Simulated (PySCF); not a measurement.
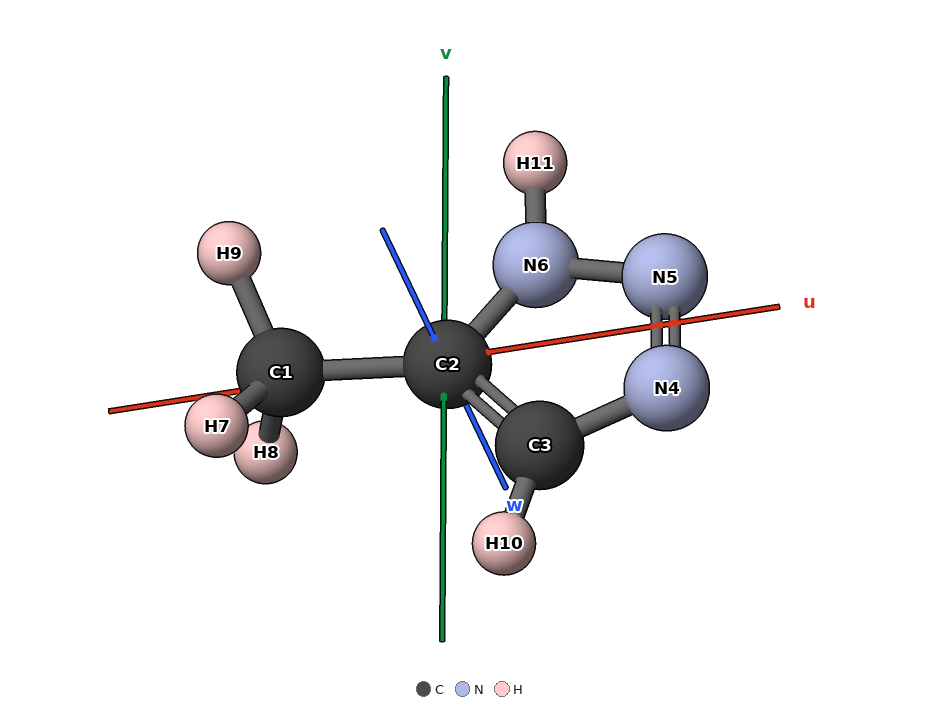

The lines u, v and w are the principal axes of the static dipole polarisability. Geometry: a distorted geometry made from a computed GFN2-xTB structure, not a minimum. Method: ωB97X-D/def2-SVPD (PySCF 2.14.0).

Along which axis is the molecule most polarisable, and along which least?

Most along u (nearly parallel to the C1–C2 bond), least along w.

Give the three principal values.

u 73.2, v 61.2, w 42.3 bohr³; mean 58.9, anisotropy 27.0 bohr³.

Timing: the TDDFT wB97X-D/def2-SVPD run behind this (11 atoms in its input) took 24 s of wall time on one thread of Arm Neoverse N1, with a peak memory of 0.72 GiB. The host was shared with other jobs.
